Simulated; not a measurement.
# Gate voltage at the highest density: 2H-MoSTe monolayer

A layer charged from two gates alike needs a voltage that grows with the carrier density; the slope is e over the total capacitance.

How it was computed: unnamed code, plane waves with PAW datasets (the program's set soft_2), PBE-D3(BJ); isolated slab, charged sheets 4.5 Å from the outer atoms behind model barriers, atoms held, Fermi-Dirac smearing of 0.05 eV. The voltage is that of the gates (their mean) against the layer's Fermi level, from the uncharged case, which has a gap of 1.15 eV.

```
  run  added electrons (10¹³ per cm²)  gate voltage (V)
run 1                            1.00              0.76
run 2                            2.00              1.09
run 3                            4.00              1.72
run 4                            7.00              2.64
run 5                           11.00                 ?
```

Q: Estimate the withheld value from the rows shown.

A least-squares line through the 4 rows shown has slope 0.3126 and intercept 0.4584; no row lies more than 0.01 V off it. The capacitance is 1.602/0.3126 = 5.13 µF/cm², against 3.94 µF/cm² for plates 4.5 Å apart in vacuum on both sides; it is the larger, as where the added charge has its centre outside the outer atoms (not examined here). The intercept is mostly the shift of the Fermi level from inside the gap to the band edge. At 11.00 it gives 0.3126 × 11.00 + 0.4584 = 3.90 V, beyond the rows fitted. Rounding and scatter of the rows alone allow about ±0.028 V there.

The run itself gives 3.83 V: a miss of −0.07 V, or 1.8 % of the value. The capacitance rises a little towards the highest density.

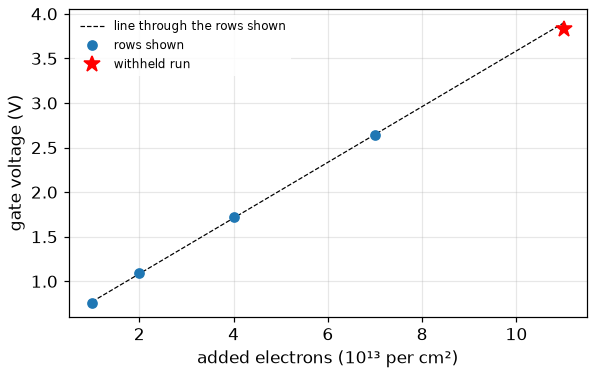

The fit and the withheld run.

**Limits.** The gates are model sheets, not atoms, and low densities sample few k-points. Spin-orbit coupling is left out, which changes the bands of elements this heavy.

Wall times in the study that this comes from, which may hold more runs than are used here (PBE-D3(BJ), TeMoS, 3 atoms, cutoff 420 eV), all on 4 threads of Arm Neoverse N1, shared host:

| run | charge | k-mesh | wall time |
| --- | --- | --- | --- |
| cell relaxation | 0 | 12×12×1 | 43 s |
| SCF, bands and DOS | 0 | 36×36×1 | 74 s |
| SCF and bands | -0.009586 | 36×36×1 | 86 s |
| SCF and bands | -0.019172 | 36×36×1 | 82 s |
| SCF and bands | -0.038346 | 36×36×1 | 81 s |
| SCF and bands | -0.067106 | 36×36×1 | 80 s |
| SCF and bands | -0.105452 | 36×36×1 | 77 s |
| SCF, bands and DOS | +0.019172 | 36×36×1 | 85 s |
| SCF, bands and DOS | +0.057518 | 36×36×1 | 83 s |

[Logs are printed without paths, hosts, clocks, repeated set-up lines and the standing remarks that a program may print on its own settings, such as how far it seeks lower states.]
